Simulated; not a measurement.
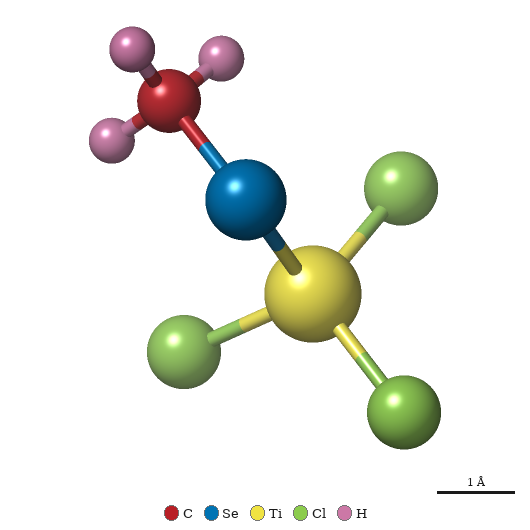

The structure as it stands in the input.

Input:

```yaml
crystal:
  periodic: [false, false, false]
  atoms:
    - {symbol: C, position_ang: [-0.061442, -1.427745, 0.862380]}
    - {symbol: Se, position_ang: [1.428263, -0.524706, -0.043740]}
    - {symbol: Ti, position_ang: [0.170337, 1.321603, -0.831238]}
    - {symbol: Cl, position_ang: [-1.432089, 0.537274, -2.085105]}
    - {symbol: Cl, position_ang: [1.612065, 2.528211, -1.907308]}
    - {symbol: Cl, position_ang: [-0.690406, 2.318600, 0.906690]}
    - {symbol: H, position_ang: [-0.463042, -0.782817, 1.640810]}
    - {symbol: H, position_ang: [-0.830335, -1.684996, 0.137272]}
    - {symbol: H, position_ang: [0.355149, -2.331624, 1.303140]}
basis:
  gaussian: {orbitals: def2-SVP}
hamiltonian: {xc: {name: PBE}}
md: {timestep: 2 fs, n_steps: 30, ensemble: nvt_langevin, temperature: 500, initial_velocities: maxwell_boltzmann, friction: 0.01, seed: 130}
```

It was started with:

```sh
dft run in.yaml --threads 2 --pin off --events-out ev --progress --plain --max-ram 32768MiB --backend cpu
```

Result (its end):

```
mean field -127069.54232292 eV, -4669.7195495379 hartree, gradient 1.3e-5 eV, S^2 0.000000; 1 other end points of the search recorded, 0 dependent functions left out
the calculation of the forces begins
reference -127069.54241727 eV, -4669.7195530054 hartree; 58, 58 occupied and 88, 88 virtual orbitals, 1643 factors
md step    30: t =    60.00 fs  T =   475.0 K  F+E_penalty+E_count = -127069.54232292 eV  E_kin = 0.552529 eV  (35 SCF iters)
Total energy: -127069.54241727 eV, -4669.7195530054 hartree
Atom 0 at     0.063489    -1.624463     0.902292 Å, force    -0.404278     0.677212     0.203011 eV/Å
Atom 1 at     1.369709    -0.577766    -0.002396 Å, force     1.068699     0.980832    -0.811460 eV/Å
Atom 2 at     0.176289     1.316162    -0.926387 Å, force     0.540550     0.764534     0.384368 eV/Å
Atom 3 at    -1.493627     0.562923    -2.097848 Å, force    -0.041884    -0.091509    -0.170173 eV/Å
Atom 4 at     1.651032     2.698981    -1.970973 Å, force    -0.709690    -0.806469     0.482171 eV/Å
Atom 5 at    -0.757230     2.297146     0.841601 Å, force     0.239616    -0.231109    -0.418335 eV/Å
Atom 6 at    -0.753714    -0.986632     1.209742 Å, force    -0.765219     0.445778     0.170572 eV/Å
Atom 7 at    -0.280095    -2.370045     0.216914 Å, force    -0.451824    -1.079228    -0.573435 eV/Å
Atom 8 at     0.507475    -2.013676     1.801235 Å, force     0.524031    -0.660040     0.733280 eV/Å
Dipole moment:    -0.084225    -0.484886     0.227392 e Å
```

The calculation finished and met its thresholds.

The run behind this (9 atoms in its input) took 2 min of wall time on 2 threads of AMD EPYC 7R13. The host was shared, and the program was a development build.
